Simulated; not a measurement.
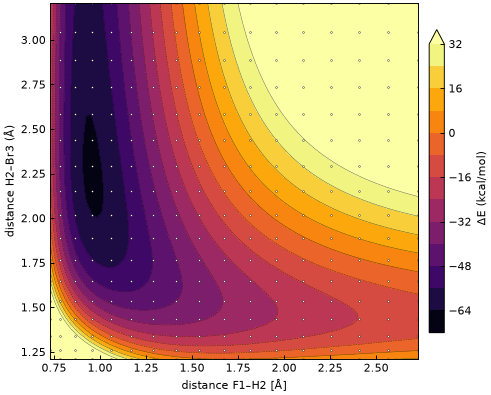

Energy landscape of the system F⁻ + HBr. Coordinates scanned: (1) distance F1–H2; (2) distance H2–Br3. Nothing is relaxed (the angle F1–H2–Br3 is fixed at 140 degrees). Grid: 17 × 17 points. All energies are given in kcal/mol relative to F with charge -1 far from the relaxed HBr (each part in its own basis). The reference is spin-restricted, so regions where a bond is pulled apart into radicals lie too high. The calculation used RKS PBE0-D4/def2-TZVPD.

Drawn: filled contours, dots at the grid points, one colour for all values above the top of the scale. Between grid points the surface is interpolated. 

### What does the map say about the system?

The lowest grid point is at distance F1–H2 = 0.955 Å, distance H2–Br3 = 2.294 Å, −65 kcal/mol from F with charge -1 far from the relaxed HBr (each part in its own basis). No other kind of well shows on this grid. The highest grid point, distance F1–H2 = 0.728 Å, distance H2–Br3 = 1.208 Å, lies 261 kcal/mol above the lowest.

The input of one point:

```yaml
crystal:
  periodic: [false, false, false]
  atoms:
    - { symbol: F, position_ang: [-0.955, 0.0, 0.0] }
    - { symbol: H, position_ang: [0.0, 0.0, 0.0] }
    - { symbol: Br, position_ang: [1.757306, 1.474555, 0.0] }
total_charge: -1
basis:
  gaussian: { orbitals: def2-TZVPD }
hamiltonian:
  xc: pbe0
  dispersion: d4
output:
  forces: true
```

The whole map (289 points run) took 18 min on 1 thread of Arm Neoverse N1, with other jobs on the host.
